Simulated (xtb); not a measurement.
**C2H9BSi (SMILES CBC[SiH3]): a chain of runs**

Aim: a structure relaxation (GFN0-xTB), then the harmonic vibrations of C2H9BSi. 

The results are computed with xtb 6.7.1.

4 further runs of the same task are left out: 4 set aside as unsound or not needed.

## (1) Starting point

C2H9BSi has 13 atoms, charge 0, and is taken as a singlet. As SMILES, `CBC[SiH3]`. The shape comes from a force field and isn't a relaxed structure. This is one conformer, not always the lowest. The run starts from this shape.

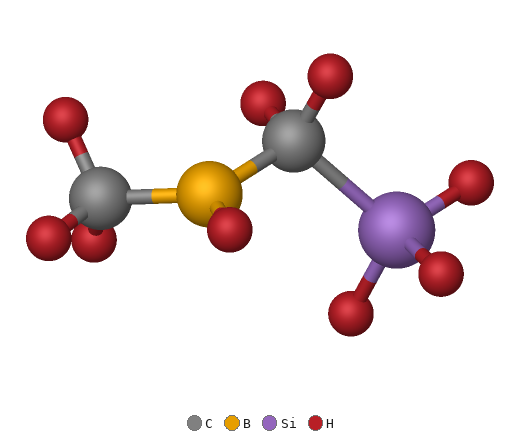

The structure, seen from a chosen angle (carbon grey, boron amber, silicon purple, hydrogen red).

## (2) A geometry optimisation at GFN0-xTB (run 1)

Input file .CHRG:

```
0
```

Input file .UHF:

```
0
```

Input file mol.coord:

```
$coord
     -1.720595636472      2.971027413137     -1.689604128028  c
     -1.586991999461      0.843573742033      0.305946659577  b
      1.044262656468      0.024944384845      1.339626849747  c
      1.861191260144     -3.332720993390      0.529690232733  si
     -0.735670380317      2.527319719075     -3.471615863550  h
     -1.033113272333      4.858296893800     -0.910092101620  h
     -3.777562523127      3.350673391574     -2.201152989964  h
     -3.349917501124     -0.153823706545      1.018373408561  h
      2.619727326569      1.250620749277      0.609625647804  h
      1.133457729551      0.243963642689      3.494859494883  h
      1.681856250917     -3.647927310978     -2.186791071417  h
     -0.210893435508     -4.946547103820      1.691115908928  h
      4.112610965023     -4.054974318222      1.498174871603  h
$end
```

The run is started by

```sh
$ xtb mol.coord --opt tight --gfn 0 | tee mol.out
```

The program printed:

```text
* xtb version 6.7.1
[...]
          :  # basis functions                  40          :
[...]
          :  # electrons                        24          :
[...]
 Zeroth order Hamiltonian       ...        0 min,  0.000 sec (  9.781%)
[...]
   *** GEOMETRY OPTIMIZATION CONVERGED AFTER 41 ITERATIONS ***
[...]
         ::                     SUMMARY                     ::
         :::::::::::::::::::::::::::::::::::::::::::::::::::::
         :: total energy             -12.433475963917 Eh    ::
         :: gradient norm              0.000407352045 Eh/a0 ::
         :: HOMO-LUMO gap              4.984021283211 eV    ::
         ::.................................................::
         :: H0 energy                -12.547275946525 Eh    ::
         :: repulsion energy           0.187586361033 Eh    ::
         :: electrostat energy        -0.046001140487 Eh    ::
         :: -> Gsolv                   0.000000000000 Eh    ::
         ::    -> Gsasa                0.000000000000 Eh    ::
         ::    -> Gshift               0.000000000000 Eh    ::
         :: dispersion energy         -0.003022037779 Eh    ::
         :: short-range corr.         -0.024763200160 Eh    ::
         :: add. restraining           0.000000000000 Eh    ::
         :: total charge              -0.000000000000 e     ::
         :::::::::::::::::::::::::::::::::::::::::::::::::::::
[...]
        12        2.0000           -0.4387056             -11.9378 (HOMO)
        13                         -0.2555462              -6.9538 (LUMO)
[...]
     #   Z          covCN         q      C6AA      α(0)
     1   6 c        3.675    -0.342    31.276     8.104
     2   5 b        2.747    -0.036    37.707    10.020
     3   6 c        3.627    -0.407    33.406     8.413
     4  14 si       3.649     0.503   137.551    21.703
     5   1 h        0.925     0.113     1.667     2.019
     6   1 h        0.925     0.109     1.706     2.042
     7   1 h        0.925     0.107     1.726     2.054
     8   1 h        0.935     0.064     2.157     2.296
     9   1 h        0.925     0.119     1.620     1.991
    10   1 h        0.925     0.112     1.675     2.024
    11   1 h        0.921    -0.111     5.958     3.817
    12   1 h        0.921    -0.112     5.992     3.828
    13   1 h        0.920    -0.120     6.304     3.927
[...]
     #   Z sym  total        # sym  WBO       # sym  WBO       # sym  WBO
 ---------------------------------------------------------------------------
     1   6 c    3.892 --     5 h    0.980     7 h    0.971     6 h    0.968
                             2 b    0.963
     2   5 b    2.947 --     3 c    0.982     1 c    0.963     8 h    0.887
     3   6 c    3.835 --     2 b    0.982     4 si   0.941    10 h    0.940
                             9 h    0.938
     4  14 si   3.794 --     3 c    0.941    13 h    0.897    11 h    0.896
                            12 h    0.896
     5   1 h    0.982 --     1 c    0.980
     6   1 h    0.985 --     1 c    0.968
     7   1 h    0.985 --     1 c    0.971
     8   1 h    0.891 --     2 b    0.887
     9   1 h    0.984 --     3 c    0.938
    10   1 h    0.986 --     3 c    0.940
[...]
          | TOTAL ENERGY              -12.433475963917 Eh   |
          | GRADIENT NORM               0.000407352045 Eh/α |
          | HOMO-LUMO GAP               4.984021283211 eV   |
           -------------------------------------------------
[...]
```

Standard error:

```text
normal termination of xtb
```

Run time: 0.12 s. Hardware: 1 thread of Intel Xeon 6975P-C (Granite Rapids), shared host.

Step by step:

```csv
step,energy from the first frame kept (eV)
0,0.0000
2,-0.3444
4,-0.3586
6,-0.3642
8,-0.3678
10,-0.3715
12,-0.3754
14,-0.3772
16,-0.3778
18,-0.3783
20,-0.3790
22,-0.3795
24,-0.3803
26,-0.3812
28,-0.3817
30,-0.3820
32,-0.3822
34,-0.3822
36,-0.3828
38,-0.3830
40,-0.3831
```

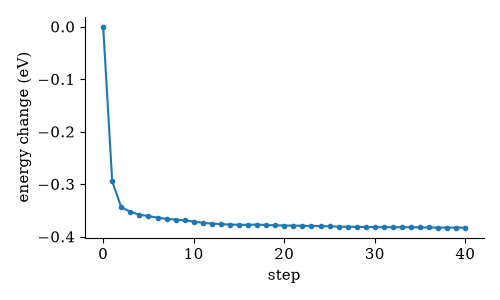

Energy along the run.

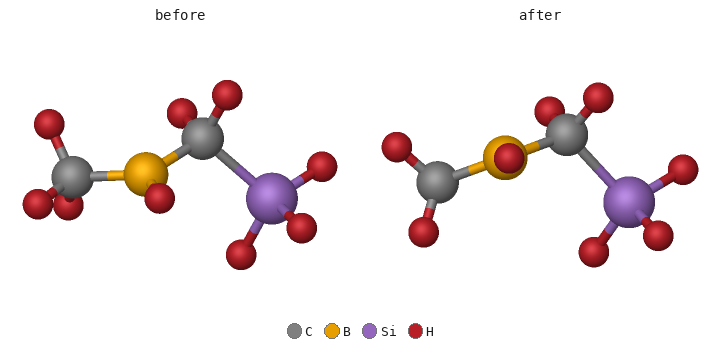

Before and after, at one scale.

After the run. Bond lengths: C1–B2 1.563 Å, B2–C3 1.551 Å, C3–Si4 1.884 Å, C1–H5 1.087 Å, C1–H6 1.088 Å, C1–H7 1.088 Å, B2–H8 1.181 Å, C3–H9 1.093 Å, C3–H10 1.092 Å, Si4–H11 1.454 Å, Si4–H12 1.454 Å, Si4–H13 1.455 Å. Some angles: C1–B2–C3 121.0°, B2–C3–Si4 117.7°, C1–B2–H8 118.7°, C3–B2–H8 120.2°, B2–C1–H5 112.4°, B2–C1–H6 109.0°, B2–C1–H7 109.8°, B2–C3–H9 110.6°, B2–C3–H10 111.2°, Si4–C3–H9 103.9°.

## (3) Vibrational wavenumbers at GFN0-xTB (run 2)

.CHRG is that of step 2.

.UHF is that of step 2.

Input file struc.tmol:

```
$coord
     -1.737433096242      2.762779594203     -1.827743107738  c
     -1.490086843790      1.286374367555      0.717736879394  b
      1.040974533011      0.031350556408      1.496133967389  c
      1.661617284122     -3.286139244418      0.363885662558  si
     -0.038871666384      2.634108142377     -2.975222605133  h
     -2.112298067584      4.742286607010     -1.420412641575  h
     -3.330226554906      2.034063406025     -2.903072861695  h
     -3.289540751442      1.092318391817      2.024104549348  h
      2.641685944137      1.111234550325      0.764847751681  h
      1.212202617164     -0.091273771819      3.549170223705  h
      1.684067230483     -3.320362184535     -2.384361937747  h
     -0.308535584368     -4.961967268997      1.293668710396  h
      4.104806396128     -4.100365539735      1.329422328674  h
$end
```

The run is started by

```sh
$ xtb struc.tmol --hess --gfn 0 > xtb.out
```

The program printed:

```text
* xtb version 6.7.1
[...]
          :  # basis functions                  40          :
[...]
          :  # electrons                        24          :
[...]
 Zeroth order Hamiltonian       ...        0 min,  0.000 sec (  9.642%)
[...]
         ::                     SUMMARY                     ::
         :::::::::::::::::::::::::::::::::::::::::::::::::::::
         :: total energy             -12.433475967181 Eh    ::
         :: gradient norm              0.000404026660 Eh/a0 ::
         :: HOMO-LUMO gap              4.984034188400 eV    ::
         ::.................................................::
         :: H0 energy                -12.547274776245 Eh    ::
         :: repulsion energy           0.187584947962 Eh    ::
         :: electrostat energy        -0.046001063656 Eh    ::
         :: -> Gsolv                   0.000000000000 Eh    ::
         ::    -> Gsasa                0.000000000000 Eh    ::
         ::    -> Gshift               0.000000000000 Eh    ::
         :: dispersion energy         -0.003022039844 Eh    ::
         :: short-range corr.         -0.024763035398 Eh    ::
         :: add. restraining           0.000000000000 Eh    ::
         :: total charge              -0.000000000000 e     ::
         :::::::::::::::::::::::::::::::::::::::::::::::::::::
[...]
        12        2.0000           -0.4387059             -11.9378 (HOMO)
        13                         -0.2555460              -6.9538 (LUMO)
[...]
     #   Z          covCN         q      C6AA      α(0)
     1   6 c        3.675    -0.342    31.276     8.104
     2   5 b        2.747    -0.036    37.707    10.020
     3   6 c        3.627    -0.407    33.406     8.413
     4  14 si       3.649     0.503   137.551    21.703
     5   1 h        0.925     0.113     1.667     2.019
     6   1 h        0.925     0.109     1.706     2.042
     7   1 h        0.925     0.107     1.726     2.054
     8   1 h        0.935     0.064     2.157     2.296
     9   1 h        0.925     0.119     1.620     1.991
    10   1 h        0.925     0.112     1.675     2.024
    11   1 h        0.921    -0.111     5.958     3.817
    12   1 h        0.921    -0.112     5.992     3.828
    13   1 h        0.920    -0.120     6.304     3.927
[...]
     #   Z sym  total        # sym  WBO       # sym  WBO       # sym  WBO
 ---------------------------------------------------------------------------
     1   6 c    3.892 --     5 h    0.980     7 h    0.971     6 h    0.968
                             2 b    0.963
     2   5 b    2.947 --     3 c    0.982     1 c    0.963     8 h    0.887
     3   6 c    3.835 --     2 b    0.982     4 si   0.941    10 h    0.940
                             9 h    0.938
     4  14 si   3.794 --     3 c    0.941    13 h    0.897    11 h    0.896
                            12 h    0.896
     5   1 h    0.982 --     1 c    0.980
     6   1 h    0.985 --     1 c    0.968
     7   1 h    0.985 --     1 c    0.971
     8   1 h    0.891 --     2 b    0.887
     9   1 h    0.984 --     3 c    0.938
    10   1 h    0.986 --     3 c    0.940
[...]
 projected vibrational frequencies (cm⁻¹)
eigval :       -0.00    -0.00    -0.00    -0.00     0.00     0.00
eigval :       28.33    59.14    96.37   184.17   317.09   443.16
eigval :      480.59   563.31   616.22   660.73   743.83   785.83
eigval :      793.66   803.75   806.92   872.37   966.45  1031.35
eigval :     1039.98  1191.30  1352.37  1388.67  1443.04  1447.98
eigval :     2066.66  2071.68  2106.85  2322.86  3004.66  3028.34
eigval :     3090.25  3124.06  3128.72
 reduced masses (amu)
[...]
         ::                  THERMODYNAMIC                  ::
         :::::::::::::::::::::::::::::::::::::::::::::::::::::
         :: total free energy         -12.368978036841 Eh   ::
         ::.................................................::
         :: total energy              -12.433475967181 Eh   ::
         :: zero point energy           0.095821285731 Eh   ::
         :: G(RRHO) w/o ZPVE           -0.031323355391 Eh   ::
         :: G(RRHO) contrib.            0.064497930340 Eh   ::
         :::::::::::::::::::::::::::::::::::::::::::::::::::::
[...]
          | TOTAL ENERGY              -12.433475967181 Eh   |
          | TOTAL ENTHALPY            -12.328856623441 Eh   |
          | TOTAL FREE ENERGY         -12.368978036841 Eh   |
          | GRADIENT NORM               0.000404026660 Eh/α |
[...]
```

Standard error:

```text
normal termination of xtb
```

Run time: 0.18 s. Hardware: 1 thread of Intel Xeon 6975P-C (Granite Rapids), shared host.

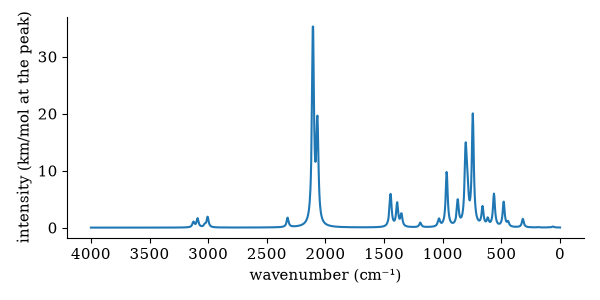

Harmonic infrared spectrum, unscaled, lines broadened by 10 cm⁻¹.

## (4) Summary of results

| quantity | value |
| --- | --- |
| run 1, GFN0-xTB: total energy at the end | -12.43348 Eh |
| run 1, GFN0-xTB: dipole moment | 0.77 D |
| run 1, GFN0-xTB: HOMO energy | -11.94 eV |
| run 1, GFN0-xTB: LUMO energy | -6.95 eV |
| run 1, GFN0-xTB: HOMO–LUMO gap | 4.98 eV |
| run 1, GFN0-xTB: dispersion energy | -7.93 kJ/mol |
| run 1, GFN0-xTB: mean polarisability (D4 model) | 72.2 bohr³ |
| run 2, GFN0-xTB: lowest harmonic wavenumber | 28 cm⁻¹ |
| run 2, GFN0-xTB: highest harmonic wavenumber | 3129 cm⁻¹ |
| run 2, GFN0-xTB: zero-point energy | 251.6 kJ/mol |

What this shows: The optimisation (run 1, GFN0-xTB) took 41 steps and changed the energy by -0.383 eV. All 33 modes (run 2, GFN0-xTB) are real, though the softest (28 cm⁻¹) is within numerical noise.
